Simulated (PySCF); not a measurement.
# Geometry relaxation, with input and output: SiCl$_{3}$F

SiCl$_{3}$F (trichlorofluorosilane), computed with PBE0-D3(BJ)/def2-SVP geometry optimisation, gas phase (PySCF 2.14.0).

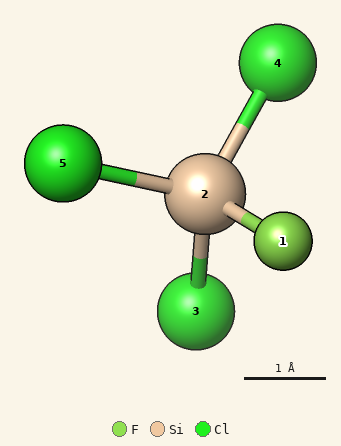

The structure as given in the input (ball-and-stick view, seen at a tilt; atoms are numbered from 1 in the order of the input).

**Input file**
```
{"job": {"xc": "PBE0", "basis": "def2-SVP", "d3": "d3bj", "grid": 1, "shake": 0.01, "kind": "geom"}, "charge": 0, "multiplicity": 1}
F      0.039030     0.014250     1.614320
Si    -0.003810    -0.004410    -0.001610
Cl     1.762100    -0.717500    -0.550740
Cl    -0.254800     1.884920    -0.591620
Cl    -1.508960    -1.211220    -0.508240
```

The first line tells a small driver script what to run in PySCF; the rest is the geometry in Å.

Run as:
```bash
OMP_NUM_THREADS=1 python <driver script> task.json out
```

**What the program printed**
```
step   0  E = -1768.88277395  max force = 0.030428
step   1  E = -1768.88513805  max force = 0.013684
step   2  E = -1768.88554449  max force = 0.004778
step   3  E = -1768.88559764  max force = 0.000452
step   4  E = -1768.88560075  max force = 0.001061
step   5  E = -1768.88538859  max force = 0.008917
step   6  E = -1768.88555978  max force = 0.004672
step   7  E = -1768.88560256  max force = 0.002230
step   8  E = -1768.88561224  max force = 0.000301
optimisation converged
```

**Trajectory as extended XYZ (Å, eV, eV/Å), 9 frames, from step=0 to step=8**
```
5
Properties=species:S:1:pos:R:3:forces:R:3 step=0 energy=-48133.75199
F     0.0390    0.0143    1.6143   -0.1294   0.0452  -0.2627
Si   -0.0038   -0.0044   -0.0016   -0.0904   0.0841   1.5646
Cl    1.7621   -0.7175   -0.5507    0.9330  -0.3911  -0.5502
Cl   -0.2548    1.8849   -0.5916   -0.1674   0.6378  -0.3765
Cl   -1.5090   -1.2112   -0.5082   -0.5458  -0.3760  -0.3753
5
Properties=species:S:1:pos:R:3:forces:R:3 step=1 energy=-48133.81632
F     0.0216    0.0049    1.5762    0.1376  -0.0300   0.3030
Si    0.1090   -0.0214   -0.0141   -0.0986  -0.0395  -0.7037
Cl    1.9146   -0.7444   -0.6319   -0.2682   0.1344   0.2156
Cl   -0.1561    1.8747   -0.7073    0.0586  -0.1435   0.0942
Cl   -1.3887   -1.2198   -0.7037    0.1705   0.0786   0.0908
5
Properties=species:S:1:pos:R:3:forces:R:3 step=2 energy=-48133.82738
F     0.0420   -0.0006    1.5706    0.0354  -0.0103   0.0923
Si    0.0982   -0.0200   -0.0275   -0.0311  -0.0235  -0.2457
Cl    1.9068   -0.7304   -0.6181   -0.0879   0.0480   0.0641
Cl   -0.1600    1.8777   -0.7038   -0.0049  -0.0774   0.0396
Cl   -1.3867   -1.2329   -0.7020    0.0884   0.0631   0.0497
5
Properties=species:S:1:pos:R:3:forces:R:3 step=3 energy=-48133.82882
F     0.0539   -0.0046    1.5672   -0.0035   0.0005  -0.0025
Si    0.0955   -0.0198   -0.0345    0.0032  -0.0067   0.0042
Cl    1.9073   -0.7159   -0.6147    0.0085   0.0074  -0.0102
Cl   -0.1764    1.8754   -0.7008   -0.0232  -0.0078   0.0022
Cl   -1.3798   -1.2414   -0.6980    0.0150   0.0066   0.0064
5
Properties=species:S:1:pos:R:3:forces:R:3 step=4 energy=-48133.82891
F     0.0588   -0.0062    1.5669   -0.0048   0.0012  -0.0233
Si    0.0960   -0.0200   -0.0356    0.0093   0.0007   0.0546
Cl    1.9111   -0.7028   -0.6180    0.0230   0.0026  -0.0200
Cl   -0.1935    1.8727   -0.6988   -0.0232   0.0125  -0.0058
Cl   -1.3720   -1.2499   -0.6952   -0.0042  -0.0169  -0.0055
5
Properties=species:S:1:pos:R:3:forces:R:3 step=5 energy=-48133.82313
F     0.1211   -0.0226    1.5634   -0.0349   0.0191  -0.1755
Si    0.1023   -0.0209   -0.0446    0.0631   0.0923   0.4585
Cl    1.9550   -0.5170   -0.6695    0.1648  -0.0365  -0.1093
Cl   -0.4234    1.8255   -0.6688   -0.0035   0.1526  -0.0576
Cl   -1.2547   -1.3712   -0.6613   -0.1895  -0.2274  -0.1161
5
Properties=species:S:1:pos:R:3:forces:R:3 step=6 energy=-48133.82779
F     0.0892   -0.0152    1.5657   -0.0104   0.0082  -0.0981
Si    0.0997   -0.0206   -0.0396    0.0357   0.0439   0.2402
Cl    1.9359   -0.6108   -0.6443    0.0791  -0.0145  -0.0551
Cl   -0.3097    1.8521   -0.6849   -0.0182   0.0802  -0.0292
Cl   -1.3146   -1.3117   -0.6778   -0.0862  -0.1178  -0.0578
5
Properties=species:S:1:pos:R:3:forces:R:3 step=7 energy=-48133.82896
F     0.0793   -0.0118    1.5669   -0.0004   0.0008  -0.0494
Si    0.0992   -0.0205   -0.0367    0.0165   0.0198   0.1147
Cl    1.9298   -0.6380   -0.6391    0.0345   0.0007  -0.0251
Cl   -0.2761    1.8592   -0.6888   -0.0167   0.0431  -0.0147
Cl   -1.3317   -1.2951   -0.6832   -0.0339  -0.0644  -0.0255
5
Properties=species:S:1:pos:R:3:forces:R:3 step=8 energy=-48133.82922
F     0.0707   -0.0091    1.5676    0.0020  -0.0003   0.0019
Si    0.0981   -0.0197   -0.0343    0.0006  -0.0009  -0.0014
Cl    1.9227   -0.6639   -0.6335    0.0039   0.0150  -0.0047
Cl   -0.2440    1.8665   -0.6926   -0.0155  -0.0015   0.0020
Cl   -1.3471   -1.2800   -0.6881    0.0089  -0.0123   0.0023
```

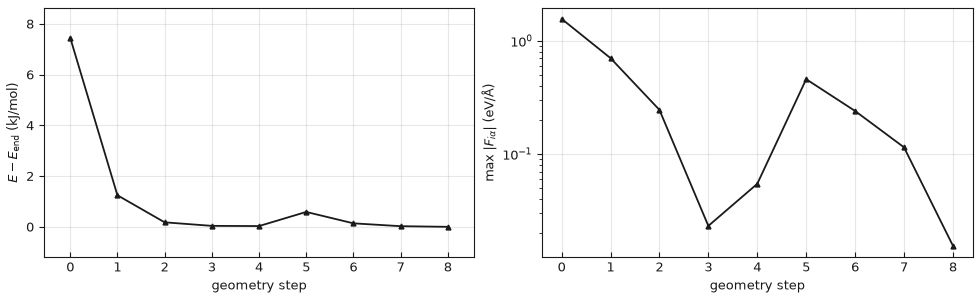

Progress of the relaxation, step by step (steps are counted from 0).

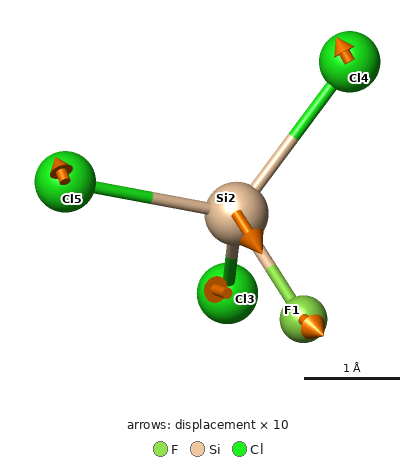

The starting structure with the displacements as orange arrows, magnified 10 times (ball-and-stick view, seen at a tilt). The two geometries are laid on each other by the best rigid fit. Over 8 geometry steps the energy falls by 7.45 kJ/mol. The largest force component goes from 1.6 to 0.015 eV/Å. The largest move after the best rigid fit is that of Si2, 0.057 Å. By element the largest moves are Si 0.057 Å, Cl 0.049 Å, F 0.044 Å. Among the contacts that change: Si2–Cl3 1.982 → 2.026 Å, Si2–Cl4 1.995 → 2.027 Å, Si2–Cl5 1.995 → 2.026 Å, F1–Si2 1.617 → 1.602 Å. Among the angles that change: F1–Si2–Cl3 104.9° → 108.3°, Cl4–Si2–Cl5 113.8° → 110.7°, Cl3–Si2–Cl5 112.6° → 110.4°. (Atoms are counted from 1 in the order of the input.)

**Results in brief**

```csv
quantity,value
outcome,converged
total energy,−1768.885612 hartree
dipole moment,0.58 D
point group,C3v
hardware,"1 CPU thread, shared host"
wall time,27 s
peak memory,0.37 GiB
```

Hardware: one thread of Arm Neoverse V1. The machine was shared with other jobs.
